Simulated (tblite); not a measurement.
Run report: C5H6O4Si, geometry relaxation

System: C5H6O4Si.
Method: GFN2-xTB geometry optimisation, gas phase (tblite 0.8.0).

It belongs to a series of runs on one base structure; here: H on Si replaced by COOH.

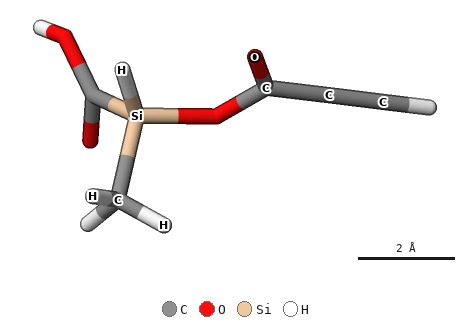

The structure as given in the input (stick view, seen at a tilt). Bond lengths as drawn: C–C 1.22 to 1.45 Å, C–H 1.05 to 1.12 Å, C–O 1.23 to 1.38 Å, C–Si 1.85 to 1.88 Å, H–O 1.02 Å, H–Si 1.47 Å and O–Si 1.72 Å.

**Input**
```
{"job": {"kind": "relax", "xc": "GFN2-xTB", "basis": "xTB"}, "charge": 0, "multiplicity": 1}
C      4.166600     0.754900    -0.531400
C      3.089000     0.578900     0.014300
C      1.841200     0.333400     0.704300
O      1.703600     0.337700     1.922400
O      0.737000     0.109000    -0.087800
Si    -0.872700    -0.197000     0.430500
C     -1.211700    -1.999700     0.009100
C     -1.938600     0.919700    -0.591400
O     -2.081000     0.557100    -1.805900
O     -2.552600     2.039900    -0.084400
H      5.077100     0.926700    -1.027100
H     -1.070600     0.050100     1.868700
H     -1.625300    -2.480200     0.927300
H     -0.227600    -2.489400    -0.213600
H     -1.903400    -2.061200    -0.868200
H     -3.138500     2.629200    -0.678300
```

The first line tells a small driver script what to run in tblite; the rest is the geometry in Å.

Run on 1 CPU thread, shared host.

Launched with:
```bash
OMP_NUM_THREADS=1 python <driver script> task.json out
```

**Output**
```
step      E/eV     max force
  0    -862.53380    5.129
  1    -862.73721    5.030
  2    -862.96799    3.619
  3    -862.98989    2.512
  4    -863.08726    0.685
  5    -863.14034    0.796
  6    -863.19482    0.708
  7    -863.21552    0.354
  8    -863.22720    0.327
  9    -863.23956    0.382
 10    -863.24862    0.326
 11    -863.25361    0.159
 12    -863.25643    0.131
 13    -863.25913    0.166
 14    -863.26139    0.157
 15    -863.26430    0.136
 16    -863.26767    0.147
 17    -863.27046    0.138
 18    -863.27195    0.081
 19    -863.27276    0.074
 20    -863.27347    0.066
 21    -863.27424    0.078
 22    -863.27502    0.079
 23    -863.27586    0.091
 24    -863.27685    0.095
 25    -863.27793    0.086
 26    -863.27880    0.064
 27    -863.27940    0.052
 28    -863.27995    0.068
 29    -863.28072    0.087
 30    -863.28180    0.095
 31    -863.28315    0.097
 32    -863.28464    0.100
 33    -863.28631    0.101
 34    -863.28811    0.120
 35    -863.28966    0.104
 36    -863.29062    0.085
 37    -863.29125    0.065
 38    -863.29189    0.078
 39    -863.29268    0.078
 40    -863.29369    0.104
 41    -863.29495    0.116
 42    -863.29653    0.120
 43    -863.29835    0.150
 44    -863.29994    0.186
 45    -863.30085    0.189
 46    -863.30215    0.107
 47    -863.30373    0.122
 48    -863.30667    0.187
 49    -863.31053    0.201
 50    -863.31315    0.266
 51    -863.31542    0.178
 52    -863.31690    0.337
 53    -863.31837    0.119
 54    -863.31932    0.085
 55    -863.32072    0.106
 56    -863.32180    0.129
 57    -863.32362    0.106
 58    -863.32479    0.081
 59    -863.32541    0.092
 60    -863.32574    0.071
 61    -863.32616    0.104
 62    -863.32668    0.071
 63    -863.32780    0.073
 64    -863.32824    0.084
 65    -863.32948    0.100
 66    -863.33077    0.084
 67    -863.33271    0.122
 68    -863.33388    0.191
 69    -863.33376    0.549
 70    -863.33654    0.099
 71    -863.33745    0.086
 72    -863.33960    0.089
 73    -863.34188    0.162
 74    -863.34388    0.181
 75    -863.34549    0.186
 76    -863.34619    0.243
 77    -863.34742    0.108
 78    -863.34847    0.195
 79    -863.35020    0.172
 80    -863.35197    0.098
 81    -863.35299    0.062
 82    -863.35359    0.101
 83    -863.35395    0.077
 84    -863.35447    0.088
 85    -863.35528    0.083
 86    -863.35619    0.077
 87    -863.35677    0.078
 88    -863.35727    0.085
 89    -863.35776    0.071
 90    -863.35842    0.073
 91    -863.35920    0.071
 92    -863.35997    0.075
 93    -863.36053    0.064
 94    -863.36091    0.053
 95    -863.36126    0.052
 96    -863.36163    0.066
 97    -863.36198    0.087
 98    -863.36228    0.091
 99    -863.36257    0.079
100    -863.36291    0.061
101    -863.36343    0.062
102    -863.36419    0.086
103    -863.36512    0.112
104    -863.36585    0.102
105    -863.36631    0.117
106    -863.36663    0.065
107    -863.36681    0.028
108    -863.36694    0.033
109    -863.36704    0.069
110    -863.36716    0.037
111    -863.36731    0.066
112    -863.36749    0.029
113    -863.36766    0.041
114    -863.36778    0.039
115    -863.36799    0.037
116    -863.36824    0.044
117    -863.36847    0.034
118    -863.36861    0.023
119    -863.36868    0.016
120    -863.36871    0.013
121    -863.36874    0.018
122    -863.36880    0.023
123    -863.36888    0.023
124    -863.36899    0.026
125    -863.36913    0.026
126    -863.36924    0.018
127    -863.36931    0.018
128    -863.36936    0.017
129    -863.36942    0.018
130    -863.36951    0.022
131    -863.36962    0.026
132    -863.36974    0.023
133    -863.36984    0.021
134    -863.36993    0.021
135    -863.37004    0.026
136    -863.37017    0.032
137    -863.37033    0.038
138    -863.37049    0.039
139    -863.37071    0.035
140    -863.37098    0.024
141    -863.37116    0.039
142    -863.37125    0.036
143    -863.37133    0.026
144    -863.37139    0.012
145    -863.37142    0.010
146    -863.37145    0.012
147    -863.37146    0.014
148    -863.37148    0.012
149    -863.37149    0.009
```

**Trajectory as extended XYZ (Å, eV, eV/Å), 7 of the 150 frames kept, from step=0 to step=149**
```
16
Properties=species:S:1:pos:R:3:forces:R:3 step=0 energy=-862.53380
C     4.1666    0.7549   -0.5314   -1.9520  -0.2920   0.9210
C     3.0890    0.5789    0.0143    1.1000   0.0510  -0.8300
C     1.8412    0.3334    0.7043   -1.7530  -0.1150   1.3240
O     1.7036    0.3377    1.9224    0.7580   0.0280  -1.8030
O     0.7370    0.1090   -0.0878    0.5360   0.2470   0.6390
Si   -0.8727   -0.1970    0.4305    1.7950  -0.1940   1.1950
C    -1.2117   -1.9997    0.0091    0.2630  -0.4630  -0.0570
C    -1.9386    0.9197   -0.5914   -1.9670   1.0800  -4.6120
O    -2.0810    0.5571   -1.8059    0.1430   1.5770   3.9520
O    -2.5526    2.0399   -0.0844    0.1430  -0.6240  -0.9070
H     5.0771    0.9267   -1.0271    0.0010  -0.0010   0.0530
H    -1.0706    0.0501    1.8687    0.1010   0.1570  -0.2610
H    -1.6253   -2.4802    0.9273    0.1080   0.1100  -1.0590
H    -0.2276   -2.4894   -0.2136   -1.0860   0.1900   0.0000
H    -1.9034   -2.0612   -0.8682    0.6700  -0.3080   0.9340
H    -3.1385    2.6292   -0.6783    1.1390  -1.4440   0.5110
16
Properties=species:S:1:pos:R:3:forces:R:3 step=25 energy=-863.27793
C     4.0525    0.7480   -0.5373    0.0250   0.0000  -0.0400
C     2.9973    0.5769    0.0077   -0.0630  -0.0080   0.0370
C     1.7852    0.3419    0.7549   -0.0010  -0.0570   0.0470
O     1.7523    0.2702    1.9534    0.0180  -0.0050  -0.0240
O     0.7189    0.1997   -0.0291    0.0070   0.0210  -0.0060
Si   -0.8260   -0.1825    0.4570    0.0160   0.0560  -0.0540
C    -1.1529   -1.9997    0.0297   -0.0180  -0.0170  -0.0210
C    -1.9191    0.9020   -0.6966   -0.0530   0.0140  -0.0660
O    -2.1888    0.6779   -1.8493    0.0260  -0.0120   0.0330
O    -2.4315    1.9527   -0.0477    0.0230   0.0640   0.0210
H     4.9670    0.8964   -1.0349   -0.0290   0.0110   0.0010
H    -1.0704    0.2570    1.8208   -0.0100  -0.0180   0.0460
H    -1.6374   -2.5276    0.8447    0.0390  -0.0170   0.0430
H    -0.2406   -2.5326   -0.2240    0.0180  -0.0150   0.0420
H    -1.8184   -2.0603   -0.8270    0.0060  -0.0060  -0.0510
H    -2.9956    2.4891   -0.6338   -0.0040  -0.0120  -0.0090
16
Properties=species:S:1:pos:R:3:forces:R:3 step=50 energy=-863.31315
C     3.8833    0.7558   -0.6160   -0.0470   0.0320   0.0410
C     2.9028    0.5152    0.0341    0.0400  -0.0510  -0.0070
C     1.7230    0.1845    0.7975    0.0060   0.1550   0.1930
O     1.7300   -0.2106    1.9329    0.0170  -0.0360  -0.2630
O     0.6155    0.4093    0.0900    0.0860  -0.0630  -0.0510
Si   -0.9026   -0.1326    0.4878   -0.0070  -0.0440   0.0620
C    -1.0131   -1.9798    0.0753   -0.0210  -0.0170  -0.0050
C    -1.9586    0.9322   -0.7124   -0.0250  -0.0010   0.0690
O    -2.3043    0.6340   -1.8260   -0.0070   0.0210  -0.0220
O    -2.3018    2.0954   -0.1477    0.0760   0.0240  -0.0830
H     4.7410    0.9926   -1.1772   -0.0240  -0.0250   0.0230
H    -1.2255    0.2410    1.8574   -0.0300   0.0280   0.0270
H    -1.5796   -2.5212    0.8274   -0.0190  -0.0030  -0.0210
H    -0.0268   -2.4359    0.0224   -0.0100   0.0170   0.0090
H    -1.5056   -2.1348   -0.8824    0.0160   0.0000   0.0090
H    -2.7852    2.6639   -0.7745   -0.0520  -0.0380   0.0210
16
Properties=species:S:1:pos:R:3:forces:R:3 step=74 energy=-863.34388
C     3.8584    0.8596   -0.5970   -0.0580  -0.0070   0.0490
C     2.8755    0.5374    0.0136    0.0490   0.0050  -0.0060
C     1.7018    0.0651    0.7087   -0.0150   0.0310  -0.1780
O     1.7229   -0.6951    1.6370    0.0360  -0.0100   0.0820
O     0.5801    0.5336    0.1630    0.0270  -0.0260   0.0140
Si   -0.9165   -0.0879    0.5649   -0.0040   0.0110  -0.0040
C    -0.9797   -1.9290    0.1339   -0.0050  -0.0220   0.0040
C    -2.0087    0.9007   -0.6745    0.0460   0.0520   0.1240
O    -2.5357    0.4682   -1.6671    0.0010   0.0130   0.0220
O    -2.1432    2.1762   -0.2962   -0.0030  -0.0470  -0.0460
H     4.7201    1.1524   -1.1255   -0.0450   0.0010   0.0360
H    -1.2303    0.2768    1.9470    0.0120   0.0170  -0.1050
H    -1.7329   -2.4542    0.7133   -0.0060  -0.0020  -0.0260
H    -0.0241   -2.4102    0.3253   -0.0030  -0.0060   0.0360
H    -1.2193   -2.0635   -0.9194   -0.0200  -0.0120  -0.0050
H    -2.6759    2.6789   -0.9385   -0.0140   0.0020   0.0030
16
Properties=species:S:1:pos:R:3:forces:R:3 step=99 energy=-863.36257
C     3.9373    0.9569   -0.5242    0.0400  -0.0140  -0.0210
C     2.9357    0.5326   -0.0182   -0.0390   0.0070   0.0210
C     1.7489    0.0111    0.6112   -0.0040  -0.0110   0.0170
O     1.7606   -0.7178    1.5672   -0.0300   0.0410  -0.0610
O     0.6369    0.4258    0.0084    0.0170   0.0010   0.0150
Si   -0.8667   -0.0987    0.5084    0.0000  -0.0170   0.0070
C    -1.0551   -1.9452    0.1477    0.0130  -0.0180  -0.0040
C    -2.0372    0.8908   -0.6491   -0.0090   0.0010  -0.0220
O    -2.6853    0.4273   -1.5533    0.0150   0.0150   0.0160
O    -2.1191    2.1808   -0.3135    0.0050   0.0020   0.0150
H     4.8182    1.3158   -0.9713   -0.0080   0.0170   0.0020
H    -1.0702    0.3475    1.8824   -0.0080   0.0020   0.0130
H    -1.9231   -2.3733    0.6408    0.0150   0.0250  -0.0340
H    -0.1800   -2.5002    0.4757   -0.0020  -0.0100   0.0230
H    -1.1723   -2.1008   -0.9243   -0.0250  -0.0330   0.0150
H    -2.7363    2.6564   -0.8993    0.0210  -0.0060   0.0000
16
Properties=species:S:1:pos:R:3:forces:R:3 step=124 energy=-863.36899
C     3.9257    1.0211   -0.5168   -0.0160  -0.0090   0.0130
C     2.9180    0.5725   -0.0434    0.0060   0.0020  -0.0140
C     1.7353    0.0022    0.5505   -0.0030  -0.0070   0.0130
O     1.7534   -0.7623    1.4782    0.0030   0.0200  -0.0150
O     0.6175    0.4123   -0.0422    0.0120  -0.0150   0.0030
Si   -0.8724   -0.1316    0.4816   -0.0020   0.0230   0.0130
C    -1.0699   -1.9876    0.1803   -0.0020   0.0200  -0.0090
C    -2.0414    0.8927   -0.6470    0.0100  -0.0060  -0.0080
O    -2.7569    0.4676   -1.5175    0.0050   0.0020   0.0130
O    -2.0179    2.1884   -0.3212    0.0040  -0.0030   0.0040
H     4.8071    1.4167   -0.9313   -0.0140   0.0030  -0.0020
H    -1.0534    0.3237    1.8575   -0.0040  -0.0050   0.0040
H    -2.0162   -2.3524    0.5661   -0.0150  -0.0060  -0.0030
H    -0.2743   -2.5457    0.6658    0.0110  -0.0120   0.0040
H    -1.0428   -2.2139   -0.8844    0.0010  -0.0010  -0.0060
H    -2.6192    2.7051   -0.8874    0.0030  -0.0050  -0.0070
16
Properties=species:S:1:pos:R:3:forces:R:3 step=149 energy=-863.37149
C     3.8720    1.0778   -0.5521   -0.0080  -0.0030   0.0040
C     2.9015    0.5858   -0.0458    0.0030   0.0050  -0.0060
C     1.7462   -0.0139    0.5736    0.0050   0.0040  -0.0010
O     1.7955   -0.7816    1.4960   -0.0030  -0.0010   0.0070
O     0.6130    0.3831    0.0010   -0.0010   0.0060  -0.0060
Si   -0.8802   -0.1535    0.5116    0.0000   0.0040   0.0010
C    -1.0925   -2.0029    0.1826    0.0000   0.0020   0.0010
C    -2.0208    0.8917   -0.6265    0.0030  -0.0050   0.0000
O    -2.7936    0.4698   -1.4485   -0.0040  -0.0050   0.0050
O    -1.9013    2.1987   -0.3763    0.0040  -0.0020  -0.0060
H     4.7212    1.5101   -0.9955    0.0000  -0.0030   0.0020
H    -1.0750    0.2795    1.8929    0.0010   0.0000   0.0020
H    -2.0911   -2.3398    0.4430    0.0030  -0.0020  -0.0010
H    -0.3798   -2.5864    0.7596    0.0000  -0.0010  -0.0010
H    -0.9366   -2.2289   -0.8712   -0.0040  -0.0040  -0.0050
H    -2.4863    2.7195   -0.9558    0.0020   0.0050   0.0040
```

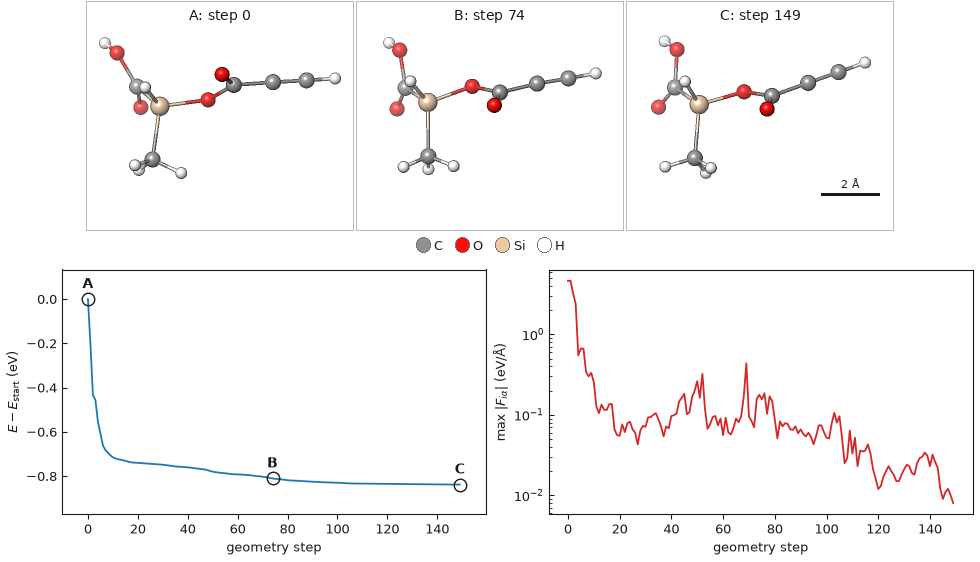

Frames of the relaxation (ball-and-stick view, seen at a tilt) above the curves, on which the letters mark them (steps are counted from 0).

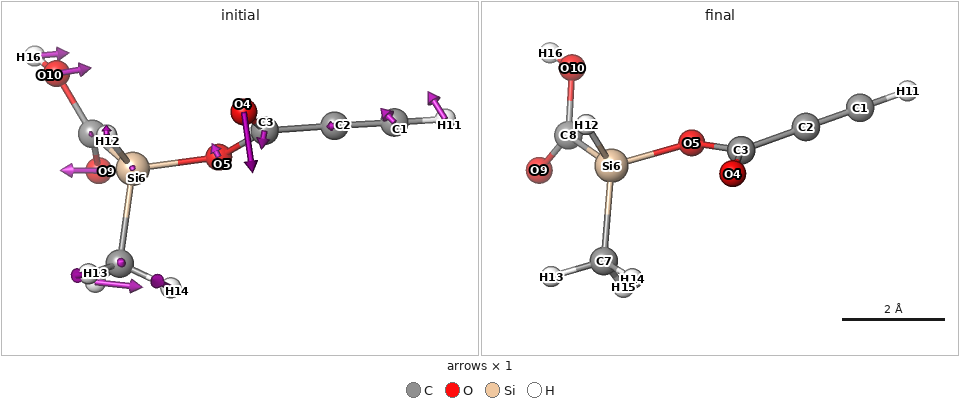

Before (left) and after (right) the relaxation, at one scale (ball-and-stick view, seen at a tilt). The pink arrows give the displacements, at true length. O4 moves most after the best rigid fit: 1.22 Å. By element the largest moves are O 1.22 Å, H 0.98 Å, C 0.44 Å, Si 0.09 Å. Distances before and after: C8–O9 1.275 → 1.205 Å, Si6–C8 1.851 → 1.921 Å, O5–Si6 1.719 → 1.667 Å, O10–H16 1.021 → 0.974 Å. Among the angles that change: Si6–C8–O9 114.7° → 126.5°, Si6–C8–O10 123.0° → 111.6°, C8–O10–H16 120.8° → 111.0°. The energy falls by 0.838 eV in 149 geometry steps. Largest force component: 4.6 eV/Å at the start, 0.008 eV/Å at the end. (Atoms are counted from 1 in the order of the input.)

**Results in brief**

| quantity | value |
| --- | --- |
| outcome | converged |
| total energy | −863.3715 eV |
| wall time | 2 s |
| peak memory | 0.18 GiB |

Hardware: one thread of Arm Neoverse N1. The machine was shared with other jobs.
